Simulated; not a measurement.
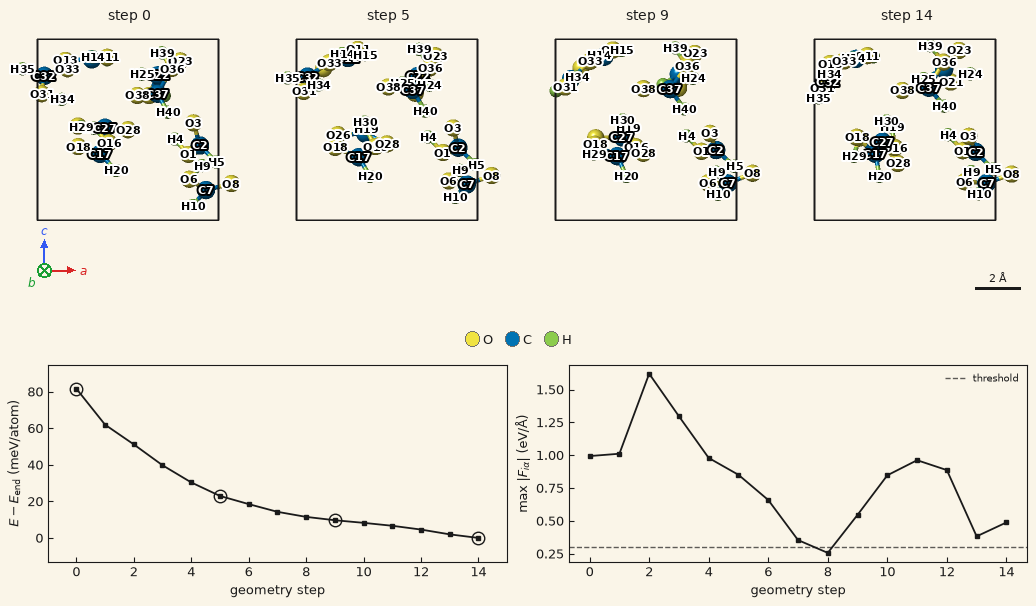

Frames of a relaxation of an amorphous cell of composition H2CO2, marked on the history of the run. A ball-and-stick model of the cell of the calculation (origin shifted), seen along the b axis.

The cell holds 8 HCOOH. The run prepares the start of a later molecular dynamics calculation, from a guessed geometry.

All numbers below come from DFT PBE-D3(BJ), scalar-relativistic, plane waves, PAW.

The input:
```yaml
accuracy: low
crystal:
  lattice:
    - [8.215003, 0.0, 0.0]
    - [0.0, 8.215003, 0.0]
    - [0.0, 0.0, 8.215003]
  atoms:
    - { symbol: O, position: [0.6466861, 0.7392657, 0.1929269] }
    - { symbol: C, position: [0.7098459, 0.595652, 0.2420293] }
    - { symbol: O, position: [0.6745309, 0.525716, 0.3671032] }
    - { symbol: H, position: [0.5694968, 0.7720808, 0.2777946] }
    - { symbol: H, position: [0.7976949, 0.5525084, 0.1513266] }
    - { symbol: O, position: [0.6515741, 0.1164105, 0.0553531] }
    - { symbol: C, position: [0.7434028, 0.2390824, -0.0041802] }
    - { symbol: O, position: [0.8841397, 0.2650042, 0.0319148] }
    - { symbol: H, position: [0.7217936, 0.0562609, 0.1307772] }
    - { symbol: H, position: [0.6708974, 0.3111852, -0.0899119] }
    - { symbol: O, position: [0.1978342, 0.7923374, 0.7293653] }
    - { symbol: C, position: [0.112843, 0.9326134, 0.7182193] }
    - { symbol: O, position: [-0.0342903, 0.942469, 0.7121928] }
    - { symbol: H, position: [0.1168142, 0.7047623, 0.7313433] }
    - { symbol: H, position: [0.1975411, 1.0356891, 0.7154951] }
    - { symbol: O, position: [0.2057882, 1.0825034, 0.256997] }
    - { symbol: C, position: [0.1583035, 0.9375623, 0.1956589] }
    - { symbol: O, position: [0.0369287, 0.8639537, 0.2360522] }
    - { symbol: H, position: [0.1233162, 1.1127474, 0.3377511] }
    - { symbol: H, position: [0.2464572, 0.8971746, 0.103988] }
    - { symbol: O, position: [0.4288817, 0.7759003, 0.5180997] }
    - { symbol: C, position: [0.4775929, 0.6653041, 0.6295482] }
    - { symbol: O, position: [0.6012143, 0.6743073, 0.709663] }
    - { symbol: H, position: [0.5126401, 0.8608782, 0.5171801] }
    - { symbol: H, position: [0.3880884, 0.5665523, 0.6360904] }
    - { symbol: O, position: [0.0362042, 0.4407896, 0.3497849] }
    - { symbol: C, position: [0.1863193, 0.5070993, 0.340112] }
    - { symbol: O, position: [0.3122347, 0.4308954, 0.3291592] }
    - { symbol: H, position: [0.0520674, 0.3225861, 0.346066] }
    - { symbol: H, position: [0.1763623, 0.6401168, 0.3437133] }
    - { symbol: O, position: [0.8347438, 0.2065733, 0.5281255] }
    - { symbol: C, position: [0.8500369, 0.3370647, 0.6269343] }
    - { symbol: O, position: [0.9779773, 0.3993082, 0.6661602] }
    - { symbol: H, position: [0.9456979, 0.1755195, 0.4971028] }
    - { symbol: H, position: [0.7290266, 0.3776238, 0.6658865] }
    - { symbol: O, position: [0.5533556, 0.0784054, 0.6673011] }
    - { symbol: C, position: [0.476238, 0.119811, 0.5281482] }
    - { symbol: O, position: [0.3634794, 0.2145472, 0.5185441] }
    - { symbol: H, position: [0.499545, 0.1397762, 0.754339] }
    - { symbol: H, position: [0.5314653, 0.0545136, 0.4257178] }
basis:
  ecutwfc: 420.0
kpoints:
  mp_grid: { grid: [1, 1, 1] }
hamiltonian:
  xc: pbe
  dispersion: d3bj
scf:
  occupations: { method: fermi_dirac, width: 0.02 }
  lower_state_search: "off"
relax:
  f_tol: 0.3
  max_steps: 15
  adjacent_minimum: "off"
```

Run as
```bash
dft run input.yaml --threads 1 --pin off --max-ram 3072MiB --backend cpu --events-out ev --progress --plain --runs-dir out
```

**Describe the path.**

The relaxation stopped without meeting its thresholds, so the last structure isn't shown to be converged. It used up its limit of 15 steps. The energy falls by 81.7 meV per atom in 14 geometry steps. Largest force component: 0.99 eV/Å at the start, 0.49 eV/Å at the end. The forces were under the threshold at step 8 (counted from 0), but the run went on from there. The largest moves, 1.75 Å, are those of O28 and H35. O28 goes roughly along [−1 2 −3]. By element the largest moves are O 1.75 Å, H 1.74 Å, C 0.78 Å. The cell stays as it was. Among the contacts that change: O11–H14 0.980 → 1.021 Å, O11–C12 1.350 → 1.322 Å, O16–H19 0.980 → 1.000 Å, C12–O13 1.212 → 1.230 Å. Bond angles that change, for instance: C12–O11–H14 106.0° → 116.7°, C32–O31–H34 106.0° → 114.8°, C27–O26–H29 106.0° → 112.9°. From step 0 to 5: H29 moves most (0.96 Å), energy −58.7 meV per atom. From step 5 to 9: H35 moves most (0.76 Å), energy −13.3 meV per atom. From step 9 to 14: H24 moves most (0.86 Å), energy −9.7 meV per atom.

```tsv
step	E − E(0), meV/atom	largest force component, eV/Å
0	0.00	0.9935
1	-19.71	1.0113
2	-30.49	1.6205
3	-41.90	1.2964
4	-51.28	0.9791
5	-58.69	0.8508
6	-63.15	0.6590
7	-67.37	0.3541
8	-70.14	0.2565
9	-71.97	0.5462
10	-73.40	0.8471
11	-75.01	0.9620
12	-77.08	0.8867
13	-79.70	0.3823
14	-81.66	0.4882
```

Limits of the set-up: the program's low-accuracy preset was used; the periodic images lie only 8.2 Å apart, so the values are limited by the cell's size.

Timing: the PBE-D3(BJ) relaxation behind this (40 atoms in its input) lasted 59 s of wall time on one thread of Arm Neoverse V2, with a peak memory of 0.52 GiB. The host was shared with other jobs. The program was a development build.
